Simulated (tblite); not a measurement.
**Run report: C₆H₁₀F₃N, geometry relaxation**

- system: C₆H₁₀F₃N
- method: GFN2-xTB geometry optimisation, gas phase (tblite 0.8.0)

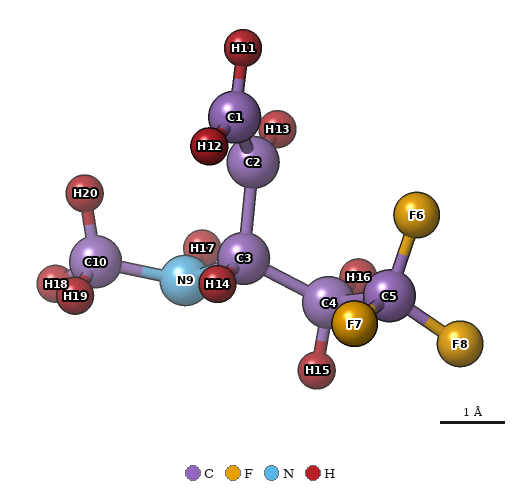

The starting structure (ball-and-stick view, seen at a tilt; atoms are numbered from 1 in the order of the input).

Input file:
```
{"job": {"xc": "GFN2-xTB", "basis": "xTB", "kind": "relax"}, "charge": 0, "multiplicity": 1}
C     -0.438600     1.843300     1.238900
C     -0.301200     1.210700     0.062200
C     -0.041000    -0.279200    -0.051400
C      1.284500    -0.575200    -0.750200
C      2.472700    -0.168000     0.100000
F      2.566100     1.171700     0.220900
F      2.432600    -0.704700     1.325000
F      3.626500    -0.584700    -0.488200
N     -1.107900    -0.903100    -0.858200
C     -2.380700    -1.008100    -0.135700
H     -0.617600     2.917000     1.266200
H     -0.407700     1.319500     2.192000
H     -0.348800     1.789600    -0.836500
H     -0.030400    -0.750000     0.933200
H      1.359500    -1.654100    -0.920900
H      1.340800    -0.093000    -1.710500
H     -1.254300    -0.373100    -1.718600
H     -3.103400    -1.541800    -0.765800
H     -2.261200    -1.581100     0.788800
H     -2.795000    -0.025200     0.105600
```

The first line tells a small driver script what to run in tblite; the rest is the geometry in Å.

Command:
```bash
OMP_NUM_THREADS=1 python <driver script> task.json out
```

Log:
```
step      E/eV     max force
  0    -953.48902    1.967
  1    -953.54322    1.341
  2    -953.56860    0.366
  3    -953.57890    0.236
  4    -953.58396    0.123
  5    -953.58612    0.114
  6    -953.58798    0.095
  7    -953.58935    0.077
  8    -953.59031    0.063
  9    -953.59097    0.064
 10    -953.59145    0.058
 11    -953.59176    0.032
 12    -953.59176    0.032
 13    -953.59188    0.028
 14    -953.59211    0.044
 15    -953.59224    0.036
 16    -953.59249    0.034
 17    -953.59266    0.038
 18    -953.59283    0.031
 19    -953.59301    0.032
 20    -953.59320    0.027
 21    -953.59338    0.031
 22    -953.59357    0.033
 23    -953.59377    0.036
 24    -953.59393    0.030
 25    -953.59402    0.018
 26    -953.59408    0.019
 27    -953.59412    0.018
 28    -953.59417    0.017
 29    -953.59423    0.019
 30    -953.59430    0.020
 31    -953.59436    0.019
 32    -953.59441    0.017
 33    -953.59445    0.014
 34    -953.59448    0.014
 35    -953.59453    0.017
 36    -953.59458    0.017
 37    -953.59463    0.016
 38    -953.59467    0.015
 39    -953.59472    0.018
 40    -953.59478    0.021
 41    -953.59485    0.019
 42    -953.59491    0.016
 43    -953.59495    0.014
 44    -953.59499    0.018
 45    -953.59505    0.020
 46    -953.59510    0.017
 47    -953.59514    0.013
 48    -953.59518    0.014
 49    -953.59521    0.016
 50    -953.59525    0.016
 51    -953.59528    0.016
 52    -953.59532    0.015
 53    -953.59536    0.017
 54    -953.59541    0.019
 55    -953.59547    0.018
 56    -953.59552    0.017
 57    -953.59555    0.014
 58    -953.59559    0.015
 59    -953.59562    0.013
 60    -953.59565    0.014
 61    -953.59568    0.016
 62    -953.59572    0.015
 63    -953.59575    0.013
 64    -953.59579    0.017
 65    -953.59582    0.019
 66    -953.59586    0.016
 67    -953.59589    0.013
 68    -953.59592    0.012
 69    -953.59594    0.014
 70    -953.59597    0.015
 71    -953.59600    0.015
 72    -953.59604    0.015
 73    -953.59607    0.015
 74    -953.59610    0.016
 75    -953.59613    0.013
 76    -953.59616    0.012
 77    -953.59620    0.013
 78    -953.59624    0.014
 79    -953.59629    0.015
 80    -953.59633    0.015
 81    -953.59636    0.017
 82    -953.59638    0.016
 83    -953.59639    0.009
 84    -953.59640    0.006
 85    -953.59642    0.009
 86    -953.59643    0.008
 87    -953.59643    0.005
 88    -953.59644    0.005
 89    -953.59644    0.004
 90    -953.59644    0.003
```

Trajectory as extended XYZ (Å, eV, eV/Å), 12 frames, from step=0 to step=90:
```
20
Properties=species:S:1:pos:R:3:forces:R:3 step=0 energy=-953.48902
C    -0.4386    1.8433    1.2389   -0.0840  -0.3580  -0.8940
C    -0.3012    1.2107    0.0622    0.3380   0.2620   1.9200
C    -0.0410   -0.2792   -0.0514   -0.8220   0.5130  -0.6740
C     1.2845   -0.5752   -0.7502    0.1430  -0.5260   0.3370
C     2.4727   -0.1680    0.1000    0.0130   0.0500  -0.6510
F     2.5661    1.1717    0.2209    0.1790  -0.3850   0.1950
F     2.4326   -0.7047    1.3250    0.1730   0.2290  -0.1190
F     3.6265   -0.5847   -0.4882   -0.2810   0.2190   0.4160
N    -1.1079   -0.9031   -0.8582   -0.1880  -0.3170   0.5710
C    -2.3807   -1.0081   -0.1357    0.0900  -0.0720  -0.4040
H    -0.6176    2.9170    1.2662    0.0380  -0.4200   0.0860
H    -0.4077    1.3195    2.1920    0.0520   0.1920  -0.3670
H    -0.3488    1.7896   -0.8365    0.0080  -0.0370  -0.4230
H    -0.0304   -0.7500    0.9332   -0.1290   0.0210   0.0310
H     1.3595   -1.6541   -0.9209   -0.0230   0.0360   0.0590
H     1.3408   -0.0930   -1.7105    0.0960   0.3610  -0.3370
H    -1.2543   -0.3731   -1.7186    0.0770  -0.0860   0.2410
H    -3.1034   -1.5418   -0.7658    0.2350   0.1250   0.0720
H    -2.2612   -1.5811    0.7888    0.1810   0.1300  -0.2090
H    -2.7950   -0.0252    0.1056   -0.0950   0.0610   0.1470
20
Properties=species:S:1:pos:R:3:forces:R:3 step=8 energy=-953.59031
C    -0.4483    1.8398    1.2342    0.0150   0.0100   0.0190
C    -0.2747    1.2141    0.0854   -0.0080   0.0360  -0.0200
C    -0.0607   -0.2694   -0.0614   -0.0440   0.0230   0.0380
C     1.2782   -0.5821   -0.7569   -0.0220   0.0280   0.0290
C     2.4679   -0.1667    0.0802    0.0050  -0.0060   0.0010
F     2.5798    1.1613    0.2320   -0.0020  -0.0080  -0.0230
F     2.4400   -0.6871    1.3165   -0.0080   0.0020  -0.0050
F     3.6242   -0.5755   -0.4729    0.0010   0.0030   0.0020
N    -1.1169   -0.9114   -0.8352    0.0010   0.0180  -0.0220
C    -2.3866   -0.9994   -0.1408    0.0280   0.0030   0.0070
H    -0.6220    2.9028    1.2799   -0.0090  -0.0530   0.0030
H    -0.4006    1.3233    2.1802    0.0000  -0.0010  -0.0530
H    -0.3337    1.7602   -0.8494    0.0420  -0.0160   0.0100
H    -0.0584   -0.7392    0.9288    0.0220  -0.0050   0.0070
H     1.3451   -1.6594   -0.9190    0.0030   0.0220  -0.0320
H     1.3486   -0.0702   -1.7195   -0.0100  -0.0140   0.0430
H    -1.2471   -0.4017   -1.7050    0.0160  -0.0360  -0.0430
H    -3.0895   -1.5344   -0.7785    0.0150   0.0350   0.0290
H    -2.2375   -1.5730    0.7737   -0.0360  -0.0020   0.0000
H    -2.8130   -0.0214    0.1246   -0.0070  -0.0390   0.0110
20
Properties=species:S:1:pos:R:3:forces:R:3 step=16 energy=-953.59249
C    -0.4476    1.8402    1.2327    0.0020   0.0080   0.0240
C    -0.2720    1.2171    0.0835   -0.0100  -0.0080  -0.0320
C    -0.0628   -0.2674   -0.0595   -0.0030   0.0120   0.0150
C     1.2751   -0.5799   -0.7543    0.0120   0.0090   0.0070
C     2.4663   -0.1670    0.0806    0.0210   0.0050   0.0080
F     2.5809    1.1611    0.2277   -0.0080   0.0160  -0.0070
F     2.4405   -0.6844    1.3178   -0.0200  -0.0010   0.0110
F     3.6222   -0.5770   -0.4717    0.0090  -0.0170  -0.0190
N    -1.1166   -0.9120   -0.8330    0.0010  -0.0020   0.0000
C    -2.3862   -0.9988   -0.1398   -0.0020  -0.0020   0.0090
H    -0.6251    2.9015    1.2833    0.0060  -0.0270   0.0060
H    -0.4007    1.3161    2.1736   -0.0140   0.0060  -0.0150
H    -0.3210    1.7610   -0.8522    0.0190   0.0040  -0.0020
H    -0.0579   -0.7369    0.9302    0.0000  -0.0010   0.0250
H     1.3433   -1.6555   -0.9249   -0.0050   0.0050  -0.0150
H     1.3442   -0.0636   -1.7131    0.0000   0.0080  -0.0050
H    -1.2407   -0.4149   -1.7109   -0.0030  -0.0190  -0.0130
H    -3.0908   -1.5296   -0.7774   -0.0010   0.0160  -0.0020
H    -2.2425   -1.5757    0.7732   -0.0060  -0.0120   0.0060
H    -2.8138   -0.0236    0.1310    0.0030   0.0010   0.0000
20
Properties=species:S:1:pos:R:3:forces:R:3 step=24 energy=-953.59393
C    -0.4500    1.8366    1.2297   -0.0130   0.0140   0.0230
C    -0.2707    1.2189    0.0782    0.0060   0.0050   0.0020
C    -0.0632   -0.2665   -0.0572   -0.0070   0.0110  -0.0010
C     1.2738   -0.5739   -0.7547    0.0080  -0.0010  -0.0120
C     2.4663   -0.1658    0.0796    0.0120   0.0060   0.0100
F     2.5865    1.1627    0.2198    0.0060   0.0150  -0.0070
F     2.4351   -0.6755    1.3195   -0.0050  -0.0090   0.0120
F     3.6200   -0.5855   -0.4705    0.0030  -0.0060  -0.0020
N    -1.1146   -0.9226   -0.8242   -0.0050  -0.0060  -0.0020
C    -2.3869   -0.9998   -0.1352   -0.0100   0.0010   0.0020
H    -0.6209    2.8979    1.2894    0.0060  -0.0040  -0.0070
H    -0.4166    1.3047    2.1668   -0.0150   0.0020  -0.0100
H    -0.2983    1.7676   -0.8557   -0.0060  -0.0170   0.0100
H    -0.0566   -0.7268    0.9378    0.0070  -0.0090  -0.0120
H     1.3414   -1.6465   -0.9387    0.0020  -0.0220   0.0020
H     1.3413   -0.0482   -1.7082   -0.0020   0.0130  -0.0190
H    -1.2358   -0.4436   -1.7125    0.0050  -0.0010  -0.0010
H    -3.0965   -1.5155   -0.7793    0.0000  -0.0040  -0.0050
H    -2.2542   -1.5860    0.7738   -0.0020   0.0050   0.0020
H    -2.8052   -0.0216    0.1387    0.0100   0.0070   0.0140
20
Properties=species:S:1:pos:R:3:forces:R:3 step=32 energy=-953.59441
C    -0.4559    1.8362    1.2305   -0.0060   0.0000   0.0070
C    -0.2706    1.2177    0.0801    0.0040   0.0010  -0.0030
C    -0.0619   -0.2673   -0.0576   -0.0070   0.0020   0.0010
C     1.2751   -0.5707   -0.7583   -0.0030  -0.0040  -0.0010
C     2.4677   -0.1647    0.0781    0.0000   0.0020   0.0040
F     2.5932    1.1638    0.2145    0.0030   0.0060  -0.0060
F     2.4302   -0.6710    1.3194    0.0000  -0.0020   0.0050
F     3.6213   -0.5913   -0.4671   -0.0030  -0.0020  -0.0010
N    -1.1142   -0.9257   -0.8215    0.0020  -0.0140  -0.0020
C    -2.3873   -0.9978   -0.1326    0.0020   0.0020   0.0020
H    -0.6182    2.8990    1.2891   -0.0110  -0.0120  -0.0060
H    -0.4348    1.3024    2.1666   -0.0010   0.0070   0.0000
H    -0.2934    1.7652   -0.8543    0.0050   0.0020   0.0050
H    -0.0508   -0.7310    0.9356    0.0000   0.0000  -0.0010
H     1.3426   -1.6435   -0.9433    0.0060  -0.0100  -0.0060
H     1.3412   -0.0424   -1.7110    0.0000   0.0020  -0.0030
H    -1.2332   -0.4546   -1.7143    0.0000   0.0080   0.0100
H    -3.0989   -1.5077   -0.7793   -0.0030   0.0120   0.0060
H    -2.2594   -1.5879    0.7748    0.0110  -0.0010  -0.0030
H    -2.7978   -0.0179    0.1477    0.0000   0.0030  -0.0070
20
Properties=species:S:1:pos:R:3:forces:R:3 step=40 energy=-953.59478
C    -0.4657    1.8322    1.2308   -0.0040   0.0040   0.0080
C    -0.2698    1.2130    0.0826    0.0120   0.0100  -0.0030
C    -0.0589   -0.2717   -0.0580   -0.0170   0.0110   0.0060
C     1.2772   -0.5711   -0.7618   -0.0110   0.0000   0.0040
C     2.4686   -0.1646    0.0763    0.0020  -0.0020  -0.0030
F     2.5990    1.1643    0.2056   -0.0020   0.0000  -0.0040
F     2.4257   -0.6643    1.3202    0.0060   0.0010  -0.0010
F     3.6213   -0.5988   -0.4643    0.0080  -0.0010   0.0040
N    -1.1132   -0.9289   -0.8207    0.0020  -0.0060  -0.0090
C    -2.3855   -0.9943   -0.1293    0.0080   0.0070  -0.0010
H    -0.6292    2.8953    1.2832   -0.0110  -0.0150   0.0010
H    -0.4527    1.3035    2.1701    0.0000  -0.0030  -0.0140
H    -0.2852    1.7639   -0.8501    0.0030  -0.0090  -0.0030
H    -0.0461   -0.7363    0.9346    0.0020  -0.0050   0.0000
H     1.3480   -1.6431   -0.9508   -0.0010  -0.0050  -0.0010
H     1.3415   -0.0393   -1.7129    0.0010   0.0000   0.0030
H    -1.2325   -0.4550   -1.7118    0.0010   0.0060  -0.0050
H    -3.1048   -1.4947   -0.7753    0.0150   0.0020   0.0100
H    -2.2566   -1.5885    0.7754   -0.0110   0.0060  -0.0040
H    -2.7865   -0.0112    0.1532   -0.0030  -0.0030   0.0110
20
Properties=species:S:1:pos:R:3:forces:R:3 step=49 energy=-953.59521
C    -0.4805    1.8263    1.2291   -0.0070   0.0020   0.0060
C    -0.2653    1.2093    0.0832    0.0060   0.0060  -0.0020
C    -0.0540   -0.2749   -0.0577   -0.0130   0.0080   0.0050
C     1.2802   -0.5736   -0.7640   -0.0090  -0.0010   0.0000
C     2.4718   -0.1660    0.0733    0.0040  -0.0010  -0.0020
F     2.6046    1.1639    0.1903    0.0010   0.0020   0.0050
F     2.4254   -0.6546    1.3213    0.0010   0.0030   0.0010
F     3.6249   -0.6075   -0.4599    0.0080  -0.0030  -0.0070
N    -1.1118   -0.9267   -0.8202   -0.0030  -0.0060  -0.0030
C    -2.3816   -0.9860   -0.1237   -0.0010  -0.0010  -0.0020
H    -0.6552    2.8875    1.2808    0.0030  -0.0060  -0.0010
H    -0.4750    1.2965    2.1676   -0.0060  -0.0060  -0.0080
H    -0.2709    1.7588   -0.8505   -0.0020   0.0030   0.0040
H    -0.0426   -0.7437    0.9329    0.0090   0.0070   0.0070
H     1.3502   -1.6447   -0.9577    0.0050  -0.0060   0.0050
H     1.3415   -0.0373   -1.7126    0.0070  -0.0060  -0.0070
H    -1.2312   -0.4501   -1.7100   -0.0030   0.0040   0.0010
H    -3.1061   -1.4784   -0.7694   -0.0020   0.0020   0.0020
H    -2.2554   -1.5862    0.7774    0.0020   0.0030  -0.0030
H    -2.7744   -0.0018    0.1668   -0.0010  -0.0040   0.0000
20
Properties=species:S:1:pos:R:3:forces:R:3 step=57 energy=-953.59555
C    -0.4972    1.8195    1.2273    0.0000  -0.0010   0.0020
C    -0.2621    1.2095    0.0815    0.0060   0.0040  -0.0020
C    -0.0492   -0.2743   -0.0584   -0.0090   0.0080  -0.0020
C     1.2839   -0.5771   -0.7655   -0.0070   0.0010  -0.0010
C     2.4765   -0.1668    0.0696    0.0000  -0.0030  -0.0030
F     2.6121    1.1636    0.1787   -0.0010  -0.0030   0.0010
F     2.4291   -0.6473    1.3207    0.0020   0.0010  -0.0010
F     3.6285   -0.6145   -0.4611    0.0050   0.0020  -0.0040
N    -1.1113   -0.9232   -0.8188   -0.0040   0.0020   0.0020
C    -2.3797   -0.9793   -0.1191   -0.0010  -0.0030   0.0050
H    -0.6763    2.8798    1.2833    0.0000  -0.0110   0.0040
H    -0.5027    1.2809    2.1609   -0.0050   0.0120   0.0000
H    -0.2593    1.7614   -0.8506    0.0070   0.0050   0.0060
H    -0.0342   -0.7400    0.9339   -0.0100  -0.0030  -0.0100
H     1.3532   -1.6493   -0.9545    0.0020  -0.0030   0.0080
H     1.3470   -0.0462   -1.7171   -0.0020  -0.0010  -0.0030
H    -1.2328   -0.4423   -1.7062    0.0040  -0.0020  -0.0010
H    -3.1095   -1.4644   -0.7643    0.0060  -0.0030  -0.0010
H    -2.2533   -1.5840    0.7785    0.0000  -0.0050   0.0050
H    -2.7679    0.0047    0.1781    0.0080   0.0020  -0.0040
20
Properties=species:S:1:pos:R:3:forces:R:3 step=65 energy=-953.59582
C    -0.5102    1.8155    1.2275    0.0020   0.0020   0.0000
C    -0.2577    1.2123    0.0814   -0.0040  -0.0030   0.0050
C    -0.0469   -0.2721   -0.0605   -0.0010   0.0060   0.0030
C     1.2857   -0.5806   -0.7664   -0.0030   0.0000   0.0050
C     2.4801   -0.1673    0.0649   -0.0040   0.0000   0.0010
F     2.6166    1.1632    0.1705    0.0000  -0.0020  -0.0050
F     2.4337   -0.6439    1.3177    0.0050  -0.0020   0.0000
F     3.6312   -0.6177   -0.4661   -0.0050   0.0070   0.0010
N    -1.1107   -0.9203   -0.8192    0.0010   0.0090   0.0020
C    -2.3769   -0.9760   -0.1153   -0.0010   0.0000  -0.0020
H    -0.6922    2.8751    1.2872    0.0040  -0.0050  -0.0020
H    -0.5280    1.2733    2.1590   -0.0050   0.0060  -0.0110
H    -0.2429    1.7704   -0.8472    0.0090  -0.0110   0.0130
H    -0.0358   -0.7383    0.9316    0.0070   0.0030  -0.0040
H     1.3544   -1.6547   -0.9448   -0.0030   0.0010  -0.0050
H     1.3489   -0.0575   -1.7225   -0.0040  -0.0060   0.0060
H    -1.2351   -0.4388   -1.7058    0.0040  -0.0020  -0.0020
H    -3.1087   -1.4572   -0.7607   -0.0040  -0.0020   0.0010
H    -2.2507   -1.5837    0.7806    0.0070   0.0000  -0.0040
H    -2.7600    0.0090    0.1850   -0.0030  -0.0020  -0.0010
20
Properties=species:S:1:pos:R:3:forces:R:3 step=73 energy=-953.59607
C    -0.5236    1.8132    1.2282    0.0000   0.0000  -0.0010
C    -0.2515    1.2135    0.0848   -0.0030  -0.0020  -0.0010
C    -0.0451   -0.2709   -0.0597    0.0110   0.0030   0.0040
C     1.2854   -0.5849   -0.7656    0.0060  -0.0020  -0.0010
C     2.4823   -0.1677    0.0603   -0.0010   0.0010  -0.0060
F     2.6178    1.1633    0.1602   -0.0040  -0.0020   0.0020
F     2.4415   -0.6404    1.3149    0.0000   0.0030  -0.0080
F     3.6321   -0.6179   -0.4736   -0.0040   0.0010   0.0000
N    -1.1105   -0.9150   -0.8197    0.0100   0.0000   0.0060
C    -2.3746   -0.9721   -0.1131    0.0020  -0.0020  -0.0040
H    -0.7046    2.8728    1.2885    0.0060  -0.0040  -0.0010
H    -0.5604    1.2673    2.1569   -0.0050   0.0040  -0.0050
H    -0.2169    1.7750   -0.8408    0.0040  -0.0020   0.0030
H    -0.0337   -0.7381    0.9319   -0.0070  -0.0020  -0.0020
H     1.3514   -1.6601   -0.9379    0.0040  -0.0030  -0.0020
H     1.3468   -0.0693   -1.7258    0.0000   0.0030   0.0050
H    -1.2329   -0.4349   -1.7074   -0.0040   0.0060   0.0130
H    -3.1094   -1.4510   -0.7566   -0.0030  -0.0040  -0.0040
H    -2.2426   -1.5838    0.7794   -0.0090   0.0050   0.0010
H    -2.7564    0.0119    0.1922   -0.0020  -0.0040   0.0020
20
Properties=species:S:1:pos:R:3:forces:R:3 step=81 energy=-953.59636
C    -0.5424    1.8095    1.2268    0.0050  -0.0070  -0.0100
C    -0.2405    1.2127    0.0892   -0.0060   0.0080   0.0140
C    -0.0407   -0.2723   -0.0556    0.0080  -0.0020   0.0000
C     1.2864   -0.5917   -0.7653    0.0070   0.0020  -0.0020
C     2.4862   -0.1679    0.0522   -0.0010   0.0010  -0.0020
F     2.6170    1.1642    0.1447    0.0060  -0.0050   0.0060
F     2.4523   -0.6348    1.3090    0.0070   0.0030  -0.0040
F     3.6347   -0.6169   -0.4856   -0.0050   0.0030   0.0060
N    -1.1093   -0.9094   -0.8167    0.0010   0.0010  -0.0010
C    -2.3727   -0.9689   -0.1096   -0.0040   0.0010   0.0020
H    -0.7162    2.8702    1.2866   -0.0030   0.0020  -0.0030
H    -0.6117    1.2603    2.1514    0.0020   0.0000   0.0030
H    -0.1764    1.7783   -0.8320    0.0060  -0.0010  -0.0030
H    -0.0321   -0.7407    0.9353    0.0010  -0.0030   0.0010
H     1.3523   -1.6677   -0.9329    0.0010   0.0030   0.0010
H     1.3435   -0.0802   -1.7279   -0.0040  -0.0010  -0.0010
H    -1.2320   -0.4199   -1.6991   -0.0110  -0.0010  -0.0020
H    -3.1083   -1.4438   -0.7552   -0.0040  -0.0050  -0.0030
H    -2.2421   -1.5837    0.7808   -0.0020  -0.0080   0.0010
H    -2.7534    0.0136    0.2009   -0.0060   0.0100   0.0000
20
Properties=species:S:1:pos:R:3:forces:R:3 step=90 energy=-953.59644
C    -0.5422    1.8101    1.2266    0.0000   0.0020   0.0020
C    -0.2384    1.2125    0.0902   -0.0010  -0.0010  -0.0030
C    -0.0405   -0.2727   -0.0547    0.0020   0.0010   0.0010
C     1.2867   -0.5919   -0.7647    0.0010   0.0000   0.0000
C     2.4871   -0.1672    0.0517   -0.0020   0.0000  -0.0010
F     2.6174    1.1647    0.1464    0.0020  -0.0010   0.0000
F     2.4560   -0.6357    1.3080    0.0010   0.0000  -0.0020
F     3.6353   -0.6144   -0.4881   -0.0020   0.0010   0.0000
N    -1.1105   -0.9080   -0.8163    0.0020   0.0000   0.0000
C    -2.3743   -0.9697   -0.1097    0.0000   0.0000   0.0000
H    -0.7151    2.8711    1.2849   -0.0010  -0.0010  -0.0010
H    -0.6145    1.2618    2.1516    0.0000   0.0000   0.0010
H    -0.1699    1.7775   -0.8311    0.0010   0.0010  -0.0010
H    -0.0319   -0.7421    0.9357   -0.0020  -0.0010   0.0010
H     1.3533   -1.6680   -0.9312    0.0010  -0.0010   0.0010
H     1.3417   -0.0818   -1.7281    0.0020   0.0010   0.0000
H    -1.2354   -0.4170   -1.6975    0.0010   0.0000  -0.0010
H    -3.1080   -1.4464   -0.7565   -0.0020  -0.0010  -0.0010
H    -2.2440   -1.5848    0.7804    0.0000  -0.0010   0.0010
H    -2.7576    0.0124    0.1995   -0.0020   0.0010   0.0020
```

Summary:

```json
{"quantity": "outcome", "value": "converged"}
{"quantity": "total energy", "value": "−953.5964 eV"}
{"quantity": "hardware", "value": "1 CPU thread, shared host"}
{"quantity": "wall time", "value": "0.71 s"}
{"quantity": "peak memory", "value": "0.2 GiB"}
```

Hardware: one thread of Intel Xeon Platinum 8488C. The machine was shared with other jobs.
